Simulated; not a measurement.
Molecular dynamics, with input and output: C₂H₆ClFGe (part 1 of 5)

C₂H₆ClFGe, computed with RKS PBE0-D4/def2-SVP.

It belongs to a series of runs on one base structure; here: dynamics from the last frame of an earlier run. Figures and captions count atoms from 1; the log counts them from 0 in places.

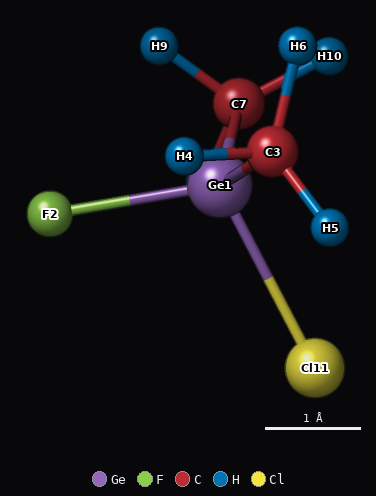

Fig. 1: The structure as given in the input (ball-and-stick view, seen at an oblique angle; atoms are numbered from 1 in the order of the input). Sticks mark near contacts. Bond lengths as drawn: Cl–Ge 2.21 Å, C–Ge 1.87 to 1.89 Å, C–H 1.05 to 1.15 Å and F–Ge 1.84 Å.

## The input
```yaml
crystal:
  periodic: [false, false, false]
  atoms:
    - { symbol: Ge, position_ang: [0.102279, 0.112627, -0.183303] }
    - { symbol: F, position_ang: [-0.457199, -0.032182, 1.567068] }
    - { symbol: C, position_ang: [1.927391, -0.22261, -0.521232] }
    - { symbol: H, position_ang: [2.275261, -0.437209, 0.467625] }
    - { symbol: H, position_ang: [2.042596, -1.123893, -1.098371] }
    - { symbol: H, position_ang: [2.37672, 0.810527, -0.759624] }
    - { symbol: C, position_ang: [-1.067103, 1.51702, -0.558527] }
    - { symbol: H, position_ang: [-2.050809, 0.99552, -0.300691] }
    - { symbol: H, position_ang: [-0.791833, 2.045786, 0.311526] }
    - { symbol: H, position_ang: [-0.878528, 2.005361, -1.511077] }
    - { symbol: Cl, position_ang: [-0.794453, -1.590868, -1.263651] }
basis:
  gaussian: { orbitals: def2-SVP }
hamiltonian:
  xc: pbe0
  dispersion: d4
md:
  timestep: 1.0
  n_steps: 100
  ensemble: nve
  temperature: 200.0
  initial_velocities: maxwell_boltzmann
  seed: 617179
```

Command:
```bash
dft run input.yaml --threads 2 --pin off --max-ram 3072MiB --backend cpu --events-out ev --progress --plain --runs-dir out
```

## Log
```
Engine: dft, x86_64-unknown-linux-gnu
Functional definition: PBE0
  parameter a = 0.25
  parameter kappa = 0.804
  parameter beta = 0.06672455060314922
  exchange = (1 - a)*pbe_x(kappa = kappa, mu = beta*pi^2/3) + a*exact_x
  correlation = pbe_c(beta = beta)
1299 factors; integrals over basis functions are off by at most 3.4e-4 eV
mean field evaluation 1: about -73892.0925 eV, gradient 6.3e1 eV
mean field evaluation 2: about -73888.7251 eV, gradient 7.7e1 eV
mean field evaluation 4: about -73900.3254 eV, gradient 2.4e0 eV
mean field evaluation 8: about -73900.3498 eV, gradient 3.1e-2 eV
mean field -73900.34981152 eV, -2715.7877641170 hartree, gradient 4.6e-5 eV, S^2 0.000000; 0 other end points of the search recorded, 0 dependent functions left out
the calculation of the forces begins
reference -73900.34983769 eV, -2715.7877650790 hartree; 38, 38 occupied and 84, 84 virtual orbitals, 1299 factors
md step     0: t =     0.00 fs  T =   200.0 K  F+E_penalty+E_count = -73900.55864548 eV  E_kin = 0.232668 eV  conserved = -73900.32597748 eV  (26 SCF iters)
these checks for a lower state are left out or cut short: starts, cluster_reference, orbital_swaps, neighbouring_geometries, increment
1299 factors; integrals over basis functions are off by at most 3.5e-4 eV
mean field evaluation 16: about -73900.3712 eV, gradient 1.9e0 eV
mean field -73900.39441050 eV, -2715.7894030993 hartree, gradient 1.7e-5 eV, S^2 0.000000; 0 other end points of the search recorded, 0 dependent functions left out
the calculation of the forces begins
reference -73900.39443675 eV, -2715.7894040643 hartree; 38, 38 occupied and 84, 84 virtual orbitals, 1299 factors
md step     1: t =     1.00 fs  T =   236.5 K  F+E_penalty+E_count = -73900.60332023 eV  E_kin = 0.275151 eV  conserved = -73900.32816966 eV  (29 SCF iters, 3 dispersion substeps)
[... from here on the SCF iterations and repeated set-up lines of each step are left out, up to the last step ...]
md step     2: t =     2.00 fs  T =   321.8 K  F+E_penalty+E_count = -73900.70687796 eV  E_kin = 0.374397 eV  conserved = -73900.33248089 eV  (29 SCF iters, 3 dispersion substeps)
md step     3: t =     3.00 fs  T =   402.4 K  F+E_penalty+E_count = -73900.80319383 eV  E_kin = 0.468183 eV  conserved = -73900.33501068 eV  (29 SCF iters, 3 dispersion substeps)
md step     4: t =     4.00 fs  T =   447.2 K  F+E_penalty+E_count = -73900.85398344 eV  E_kin = 0.520238 eV  conserved = -73900.33374536 eV  (29 SCF iters, 3 dispersion substeps)
md step     5: t =     5.00 fs  T =   471.9 K  F+E_penalty+E_count = -73900.87925388 eV  E_kin = 0.548942 eV  conserved = -73900.33031159 eV  (29 SCF iters, 3 dispersion substeps)
md step     6: t =     6.00 fs  T =   512.0 K  F+E_penalty+E_count = -73900.92654437 eV  E_kin = 0.595647 eV  conserved = -73900.33089754 eV  (29 SCF iters, 3 dispersion substeps)
md step     7: t =     7.00 fs  T =   559.2 K  F+E_penalty+E_count = -73900.98611827 eV  E_kin = 0.650556 eV  conserved = -73900.33556253 eV  (30 SCF iters, 3 dispersion substeps)
md step     8: t =     8.00 fs  T =   564.1 K  F+E_penalty+E_count = -73900.99311672 eV  E_kin = 0.656281 eV  conserved = -73900.33683568 eV  (30 SCF iters, 3 dispersion substeps)
md step     9: t =     9.00 fs  T =   511.0 K  F+E_penalty+E_count = -73900.92743796 eV  E_kin = 0.594438 eV  conserved = -73900.33299992 eV  (29 SCF iters, 3 dispersion substeps)
md step    10: t =    10.00 fs  T =   445.2 K  F+E_penalty+E_count = -73900.84531967 eV  E_kin = 0.517893 eV  conserved = -73900.32742688 eV  (29 SCF iters, 3 dispersion substeps)
md step    11: t =    11.00 fs  T =   430.0 K  F+E_penalty+E_count = -73900.82660224 eV  E_kin = 0.500209 eV  conserved = -73900.32639284 eV  (29 SCF iters, 3 dispersion substeps)
md step    12: t =    12.00 fs  T =   477.6 K  F+E_penalty+E_count = -73900.88618388 eV  E_kin = 0.555575 eV  conserved = -73900.33060910 eV  (29 SCF iters, 3 dispersion substeps)
md step    13: t =    13.00 fs  T =   540.9 K  F+E_penalty+E_count = -73900.96355042 eV  E_kin = 0.629263 eV  conserved = -73900.33428766 eV  (29 SCF iters, 3 dispersion substeps)
md step    14: t =    14.00 fs  T =   575.6 K  F+E_penalty+E_count = -73901.00359326 eV  E_kin = 0.669614 eV  conserved = -73900.33397902 eV  (29 SCF iters, 3 dispersion substeps)
md step    15: t =    15.00 fs  T =   586.6 K  F+E_penalty+E_count = -73901.01259430 eV  E_kin = 0.682439 eV  conserved = -73900.33015534 eV  (29 SCF iters, 3 dispersion substeps)
md step    16: t =    16.00 fs  T =   617.7 K  F+E_penalty+E_count = -73901.04702134 eV  E_kin = 0.718596 eV  conserved = -73900.32842576 eV  (29 SCF iters, 3 dispersion substeps)
md step    17: t =    17.00 fs  T =   682.0 K  F+E_penalty+E_count = -73901.12721177 eV  E_kin = 0.793384 eV  conserved = -73900.33382792 eV  (26 SCF iters, 3 dispersion substeps)
md step    18: t =    18.00 fs  T =   717.4 K  F+E_penalty+E_count = -73901.17403209 eV  E_kin = 0.834604 eV  conserved = -73900.33942764 eV  (29 SCF iters, 3 dispersion substeps)
md step    19: t =    19.00 fs  T =   661.1 K  F+E_penalty+E_count = -73901.10626931 eV  E_kin = 0.769051 eV  conserved = -73900.33721820 eV  (29 SCF iters, 3 dispersion substeps)
md step    20: t =    20.00 fs  T =   540.0 K  F+E_penalty+E_count = -73900.95739571 eV  E_kin = 0.628150 eV  conserved = -73900.32924615 eV  (29 SCF iters, 3 dispersion substeps)
md step    21: t =    21.00 fs  T =   447.5 K  F+E_penalty+E_count = -73900.84558882 eV  E_kin = 0.520623 eV  conserved = -73900.32496605 eV  (29 SCF iters, 3 dispersion substeps)
md step    22: t =    22.00 fs  T =   434.4 K  F+E_penalty+E_count = -73900.83438825 eV  E_kin = 0.505401 eV  conserved = -73900.32898738 eV  (28 SCF iters, 3 dispersion substeps)
md step    23: t =    23.00 fs  T =   458.7 K  F+E_penalty+E_count = -73900.86786223 eV  E_kin = 0.533572 eV  conserved = -73900.33429018 eV  (29 SCF iters, 3 dispersion substeps)
md step    24: t =    24.00 fs  T =   457.2 K  F+E_penalty+E_count = -73900.86665909 eV  E_kin = 0.531823 eV  conserved = -73900.33483587 eV  (29 SCF iters, 3 dispersion substeps)
md step    25: t =    25.00 fs  T =   424.3 K  F+E_penalty+E_count = -73900.82373906 eV  E_kin = 0.493613 eV  conserved = -73900.33012636 eV  (29 SCF iters, 3 dispersion substeps)
md step    26: t =    26.00 fs  T =   418.9 K  F+E_penalty+E_count = -73900.81262256 eV  E_kin = 0.487331 eV  conserved = -73900.32529133 eV  (29 SCF iters, 3 dispersion substeps)
md step    27: t =    27.00 fs  T =   493.4 K  F+E_penalty+E_count = -73900.90264159 eV  E_kin = 0.574014 eV  conserved = -73900.32862738 eV  (29 SCF iters, 3 dispersion substeps)
md step    28: t =    28.00 fs  T =   608.6 K  F+E_penalty+E_count = -73901.04485369 eV  E_kin = 0.707984 eV  conserved = -73900.33686991 eV  (30 SCF iters, 3 dispersion substeps)
md step    29: t =    29.00 fs  T =   670.2 K  F+E_penalty+E_count = -73901.11904219 eV  E_kin = 0.779698 eV  conserved = -73900.33934421 eV  (30 SCF iters, 3 dispersion substeps)
md step    30: t =    30.00 fs  T =   646.5 K  F+E_penalty+E_count = -73901.08588765 eV  E_kin = 0.752077 eV  conserved = -73900.33381040 eV  (29 SCF iters, 3 dispersion substeps)
md step    31: t =    31.00 fs  T =   598.4 K  F+E_penalty+E_count = -73901.02408978 eV  E_kin = 0.696132 eV  conserved = -73900.32795779 eV  (28 SCF iters, 3 dispersion substeps)
md step    32: t =    32.00 fs  T =   590.7 K  F+E_penalty+E_count = -73901.01688650 eV  E_kin = 0.687194 eV  conserved = -73900.32969200 eV  (29 SCF iters, 3 dispersion substeps)
md step    33: t =    33.00 fs  T =   609.0 K  F+E_penalty+E_count = -73901.04264446 eV  E_kin = 0.708458 eV  conserved = -73900.33418653 eV  (29 SCF iters, 3 dispersion substeps)
md step    34: t =    34.00 fs  T =   600.9 K  F+E_penalty+E_count = -73901.03418162 eV  E_kin = 0.699053 eV  conserved = -73900.33512864 eV  (29 SCF iters, 3 dispersion substeps)
md step    35: t =    35.00 fs  T =   551.5 K  F+E_penalty+E_count = -73900.97366052 eV  E_kin = 0.641639 eV  conserved = -73900.33202125 eV  (27 SCF iters, 3 dispersion substeps)
md step    36: t =    36.00 fs  T =   499.3 K  F+E_penalty+E_count = -73900.90804303 eV  E_kin = 0.580824 eV  conserved = -73900.32721949 eV  (29 SCF iters, 3 dispersion substeps)
md step    37: t =    37.00 fs  T =   500.3 K  F+E_penalty+E_count = -73900.90845928 eV  E_kin = 0.582076 eV  conserved = -73900.32638320 eV  (29 SCF iters, 3 dispersion substeps)
md step    38: t =    38.00 fs  T =   561.6 K  F+E_penalty+E_count = -73900.98536176 eV  E_kin = 0.653292 eV  conserved = -73900.33206953 eV  (29 SCF iters, 3 dispersion substeps)
md step    39: t =    39.00 fs  T =   620.4 K  F+E_penalty+E_count = -73901.05841578 eV  E_kin = 0.721759 eV  conserved = -73900.33665645 eV  (29 SCF iters, 3 dispersion substeps)
md step    40: t =    40.00 fs  T =   625.7 K  F+E_penalty+E_count = -73901.06211298 eV  E_kin = 0.727846 eV  conserved = -73900.33426698 eV  (29 SCF iters, 3 dispersion substeps)
md step    41: t =    41.00 fs  T =   604.3 K  F+E_penalty+E_count = -73901.03141932 eV  E_kin = 0.703000 eV  conserved = -73900.32841955 eV  (29 SCF iters, 3 dispersion substeps)
md step    42: t =    42.00 fs  T =   620.0 K  F+E_penalty+E_count = -73901.04910600 eV  E_kin = 0.721326 eV  conserved = -73900.32777954 eV  (29 SCF iters, 3 dispersion substeps)
md step    43: t =    43.00 fs  T =   680.1 K  F+E_penalty+E_count = -73901.12410402 eV  E_kin = 0.791234 eV  conserved = -73900.33286965 eV  (29 SCF iters, 3 dispersion substeps)
md step    44: t =    44.00 fs  T =   727.9 K  F+E_penalty+E_count = -73901.18300150 eV  E_kin = 0.846785 eV  conserved = -73900.33621673 eV  (30 SCF iters, 3 dispersion substeps)
md step    45: t =    45.00 fs  T =   720.9 K  F+E_penalty+E_count = -73901.17347185 eV  E_kin = 0.838642 eV  conserved = -73900.33482955 eV  (30 SCF iters, 3 dispersion substeps)
md step    46: t =    46.00 fs  T =   676.8 K  F+E_penalty+E_count = -73901.11711091 eV  E_kin = 0.787305 eV  conserved = -73900.32980602 eV  (30 SCF iters, 3 dispersion substeps)
md step    47: t =    47.00 fs  T =   658.2 K  F+E_penalty+E_count = -73901.09165027 eV  E_kin = 0.765718 eV  conserved = -73900.32593255 eV  (30 SCF iters, 3 dispersion substeps)
md step    48: t =    48.00 fs  T =   706.5 K  F+E_penalty+E_count = -73901.15171668 eV  E_kin = 0.821955 eV  conserved = -73900.32976153 eV  (30 SCF iters, 3 dispersion substeps)
md step    49: t =    49.00 fs  T =   776.9 K  F+E_penalty+E_count = -73901.24095440 eV  E_kin = 0.903810 eV  conserved = -73900.33714429 eV  (30 SCF iters, 3 dispersion substeps)
md step    50: t =    50.00 fs  T =   785.5 K  F+E_penalty+E_count = -73901.25243633 eV  E_kin = 0.913786 eV  conserved = -73900.33865003 eV  (30 SCF iters, 3 dispersion substeps)
md step    51: t =    51.00 fs  T =   716.1 K  F+E_penalty+E_count = -73901.16541164 eV  E_kin = 0.833030 eV  conserved = -73900.33238183 eV  (29 SCF iters, 3 dispersion substeps)
md step    52: t =    52.00 fs  T =   643.9 K  F+E_penalty+E_count = -73901.07486297 eV  E_kin = 0.749043 eV  conserved = -73900.32582001 eV  (29 SCF iters, 3 dispersion substeps)
md step    53: t =    53.00 fs  T =   638.9 K  F+E_penalty+E_count = -73901.07278181 eV  E_kin = 0.743280 eV  conserved = -73900.32950186 eV  (28 SCF iters, 3 dispersion substeps)
md step    54: t =    54.00 fs  T =   664.6 K  F+E_penalty+E_count = -73901.10950225 eV  E_kin = 0.773176 eV  conserved = -73900.33632638 eV  (26 SCF iters, 3 dispersion substeps)
md step    55: t =    55.00 fs  T =   643.7 K  F+E_penalty+E_count = -73901.08533797 eV  E_kin = 0.748895 eV  conserved = -73900.33644302 eV  (29 SCF iters, 3 dispersion substeps)
md step    56: t =    56.00 fs  T =   569.1 K  F+E_penalty+E_count = -73900.99340481 eV  E_kin = 0.662006 eV  conserved = -73900.33139885 eV  (29 SCF iters, 3 dispersion substeps)
md step    57: t =    57.00 fs  T =   502.4 K  F+E_penalty+E_count = -73900.91041120 eV  E_kin = 0.584482 eV  conserved = -73900.32592924 eV  (29 SCF iters, 3 dispersion substeps)
md step    58: t =    58.00 fs  T =   509.6 K  F+E_penalty+E_count = -73900.91893621 eV  E_kin = 0.592842 eV  conserved = -73900.32609446 eV  (29 SCF iters, 3 dispersion substeps)
md step    59: t =    59.00 fs  T =   585.8 K  F+E_penalty+E_count = -73901.01467773 eV  E_kin = 0.681485 eV  conserved = -73900.33319235 eV  (28 SCF iters, 3 dispersion substeps)
md step    60: t =    60.00 fs  T =   649.1 K  F+E_penalty+E_count = -73901.09393418 eV  E_kin = 0.755161 eV  conserved = -73900.33877294 eV  (29 SCF iters, 3 dispersion substeps)
md step    61: t =    61.00 fs  T =   635.4 K  F+E_penalty+E_count = -73901.07524893 eV  E_kin = 0.739141 eV  conserved = -73900.33610802 eV  (30 SCF iters, 3 dispersion substeps)
md step    62: t =    62.00 fs  T =   579.2 K  F+E_penalty+E_count = -73901.00150181 eV  E_kin = 0.673808 eV  conserved = -73900.32769416 eV  (30 SCF iters, 3 dispersion substeps)
md step    63: t =    63.00 fs  T =   571.9 K  F+E_penalty+E_count = -73900.99221308 eV  E_kin = 0.665356 eV  conserved = -73900.32685707 eV  (29 SCF iters, 3 dispersion substeps)
md step    64: t =    64.00 fs  T =   623.0 K  F+E_penalty+E_count = -73901.05940428 eV  E_kin = 0.724800 eV  conserved = -73900.33460446 eV  (28 SCF iters, 3 dispersion substeps)
md step    65: t =    65.00 fs  T =   650.5 K  F+E_penalty+E_count = -73901.09414974 eV  E_kin = 0.756698 eV  conserved = -73900.33745202 eV  (28 SCF iters, 3 dispersion substeps)
md step    66: t =    66.00 fs  T =   613.2 K  F+E_penalty+E_count = -73901.04677961 eV  E_kin = 0.713342 eV  conserved = -73900.33343798 eV  (29 SCF iters, 3 dispersion substeps)
md step    67: t =    67.00 fs  T =   553.6 K  F+E_penalty+E_count = -73900.97182210 eV  E_kin = 0.643974 eV  conserved = -73900.32784780 eV  (28 SCF iters, 3 dispersion substeps)
md step    68: t =    68.00 fs  T =   538.3 K  F+E_penalty+E_count = -73900.95209291 eV  E_kin = 0.626180 eV  conserved = -73900.32591337 eV  (29 SCF iters, 3 dispersion substeps)
md step    69: t =    69.00 fs  T =   588.0 K  F+E_penalty+E_count = -73901.01433735 eV  E_kin = 0.684013 eV  conserved = -73900.33032465 eV  (29 SCF iters, 3 dispersion substeps)
md step    70: t =    70.00 fs  T =   652.2 K  F+E_penalty+E_count = -73901.09453872 eV  E_kin = 0.758780 eV  conserved = -73900.33575868 eV  (29 SCF iters, 3 dispersion substeps)
md step    71: t =    71.00 fs  T =   668.5 K  F+E_penalty+E_count = -73901.11346113 eV  E_kin = 0.777673 eV  conserved = -73900.33578843 eV  (29 SCF iters, 3 dispersion substeps)
md step    72: t =    72.00 fs  T =   636.0 K  F+E_penalty+E_count = -73901.07036016 eV  E_kin = 0.739940 eV  conserved = -73900.33042015 eV  (26 SCF iters, 3 dispersion substeps)
md step    73: t =    73.00 fs  T =   613.1 K  F+E_penalty+E_count = -73901.04053260 eV  E_kin = 0.713234 eV  conserved = -73900.32729890 eV  (29 SCF iters, 3 dispersion substeps)
md step    74: t =    74.00 fs  T =   629.1 K  F+E_penalty+E_count = -73901.06412769 eV  E_kin = 0.731820 eV  conserved = -73900.33230727 eV  (29 SCF iters, 3 dispersion substeps)
md step    75: t =    75.00 fs  T =   633.5 K  F+E_penalty+E_count = -73901.07373314 eV  E_kin = 0.736966 eV  conserved = -73900.33676716 eV  (28 SCF iters, 3 dispersion substeps)
md step    76: t =    76.00 fs  T =   578.5 K  F+E_penalty+E_count = -73901.00726172 eV  E_kin = 0.673005 eV  conserved = -73900.33425660 eV  (29 SCF iters, 3 dispersion substeps)
md step    77: t =    77.00 fs  T =   491.1 K  F+E_penalty+E_count = -73900.90025456 eV  E_kin = 0.571308 eV  conserved = -73900.32894654 eV  (29 SCF iters, 3 dispersion substeps)
md step    78: t =    78.00 fs  T =   436.0 K  F+E_penalty+E_count = -73900.83328292 eV  E_kin = 0.507211 eV  conserved = -73900.32607159 eV  (29 SCF iters, 3 dispersion substeps)
md step    79: t =    79.00 fs  T =   448.0 K  F+E_penalty+E_count = -73900.84957969 eV  E_kin = 0.521196 eV  conserved = -73900.32838411 eV  (29 SCF iters, 3 dispersion substeps)
md step    80: t =    80.00 fs  T =   498.3 K  F+E_penalty+E_count = -73900.91346563 eV  E_kin = 0.579669 eV  conserved = -73900.33379651 eV  (29 SCF iters, 3 dispersion substeps)
md step    81: t =    81.00 fs  T =   523.2 K  F+E_penalty+E_count = -73900.94496411 eV  E_kin = 0.608675 eV  conserved = -73900.33628887 eV  (29 SCF iters, 3 dispersion substeps)
md step    82: t =    82.00 fs  T =   497.0 K  F+E_penalty+E_count = -73900.91031911 eV  E_kin = 0.578184 eV  conserved = -73900.33213524 eV  (29 SCF iters, 3 dispersion substeps)
md step    83: t =    83.00 fs  T =   472.0 K  F+E_penalty+E_count = -73900.87479413 eV  E_kin = 0.549110 eV  conserved = -73900.32568393 eV  (29 SCF iters, 3 dispersion substeps)
md step    84: t =    84.00 fs  T =   514.6 K  F+E_penalty+E_count = -73900.92729882 eV  E_kin = 0.598682 eV  conserved = -73900.32861632 eV  (29 SCF iters, 3 dispersion substeps)
md step    85: t =    85.00 fs  T =   592.4 K  F+E_penalty+E_count = -73901.02597102 eV  E_kin = 0.689126 eV  conserved = -73900.33684513 eV  (29 SCF iters, 3 dispersion substeps)
md step    86: t =    86.00 fs  T =   615.4 K  F+E_penalty+E_count = -73901.05385918 eV  E_kin = 0.715881 eV  conserved = -73900.33797775 eV  (29 SCF iters, 3 dispersion substeps)
md step    87: t =    87.00 fs  T =   562.4 K  F+E_penalty+E_count = -73900.98779773 eV  E_kin = 0.654233 eV  conserved = -73900.33356470 eV  (30 SCF iters, 3 dispersion substeps)
md step    88: t =    88.00 fs  T =   485.1 K  F+E_penalty+E_count = -73900.89309215 eV  E_kin = 0.564293 eV  conserved = -73900.32879874 eV  (29 SCF iters, 3 dispersion substeps)
md step    89: t =    89.00 fs  T =   444.9 K  F+E_penalty+E_count = -73900.84468361 eV  E_kin = 0.517594 eV  conserved = -73900.32708995 eV  (29 SCF iters, 3 dispersion substeps)
md step    90: t =    90.00 fs  T =   459.8 K  F+E_penalty+E_count = -73900.86599226 eV  E_kin = 0.534867 eV  conserved = -73900.33112567 eV  (27 SCF iters, 3 dispersion substeps)
md step    91: t =    91.00 fs  T =   481.3 K  F+E_penalty+E_count = -73900.89632356 eV  E_kin = 0.559924 eV  conserved = -73900.33639946 eV  (30 SCF iters, 3 dispersion substeps)
md step    92: t =    92.00 fs  T =   448.8 K  F+E_penalty+E_count = -73900.85820623 eV  E_kin = 0.522061 eV  conserved = -73900.33614534 eV  (30 SCF iters, 3 dispersion substeps)
md step    93: t =    93.00 fs  T =   369.2 K  F+E_penalty+E_count = -73900.75864427 eV  E_kin = 0.429469 eV  conserved = -73900.32917520 eV  (30 SCF iters, 3 dispersion substeps)
md step    94: t =    94.00 fs  T =   324.3 K  F+E_penalty+E_count = -73900.70140794 eV  E_kin = 0.377290 eV  conserved = -73900.32411779 eV  (30 SCF iters, 3 dispersion substeps)
md step    95: t =    95.00 fs  T =   366.7 K  F+E_penalty+E_count = -73900.75635985 eV  E_kin = 0.426587 eV  conserved = -73900.32977272 eV  (30 SCF iters, 3 dispersion substeps)
md step    96: t =    96.00 fs  T =   437.3 K  F+E_penalty+E_count = -73900.84531409 eV  E_kin = 0.508688 eV  conserved = -73900.33662559 eV  (30 SCF iters, 3 dispersion substeps)
md step    97: t =    97.00 fs  T =   456.5 K  F+E_penalty+E_count = -73900.86669185 eV  E_kin = 0.531037 eV  conserved = -73900.33565490 eV  (30 SCF iters, 3 dispersion substeps)
md step    98: t =    98.00 fs  T =   427.0 K  F+E_penalty+E_count = -73900.82745027 eV  E_kin = 0.496773 eV  conserved = -73900.33067750 eV  (30 SCF iters, 3 dispersion substeps)
md step    99: t =    99.00 fs  T =   407.8 K  F+E_penalty+E_count = -73900.80143968 eV  E_kin = 0.474417 eV  conserved = -73900.32702306 eV  (29 SCF iters, 3 dispersion substeps)
these checks for a lower state are left out or cut short: starts, cluster_reference, orbital_swaps, neighbouring_geometries, increment
1299 factors; integrals over basis functions are off by at most 5.7e-4 eV
mean field -73900.63911255 eV, -2715.7983957337 hartree, gradient 1.4e-5 eV, S^2 0.000000; 0 other end points of the search recorded, 0 dependent functions left out
the calculation of the forces begins
reference -73900.63913943 eV, -2715.7983967216 hartree; 38, 38 occupied and 84, 84 virtual orbitals, 1299 factors
1299 factors; integrals over basis functions are off by at most 5.7e-4 eV
mean field evaluation 800: about -73900.6062 eV, gradient 3.1e0 eV
mean field -73900.63911255 eV, -2715.7983957338 hartree, gradient 1.4e-5 eV, S^2 0.000000; 1 other end points of the search recorded, 0 dependent functions left out
the calculation of the forces begins
reference -73900.63913943 eV, -2715.7983967216 hartree; 38, 38 occupied and 84, 84 virtual orbitals, 1299 factors
md step   100: t =   100.00 fs  T =   442.3 K  F+E_penalty+E_count = -73900.84312315 eV  E_kin = 0.514500 eV  conserved = -73900.32862283 eV  (27 SCF iters, 3 dispersion substeps)
```

The PBE0-D4/def2-SVP dynamics run behind this (11 atoms in its input) took 2.6 min of wall time on 2 threads of AMD EPYC 9R45 (Zen 5), with a peak memory of 0.34 GiB. The host was shared, so the time is rough. The program was a development build.
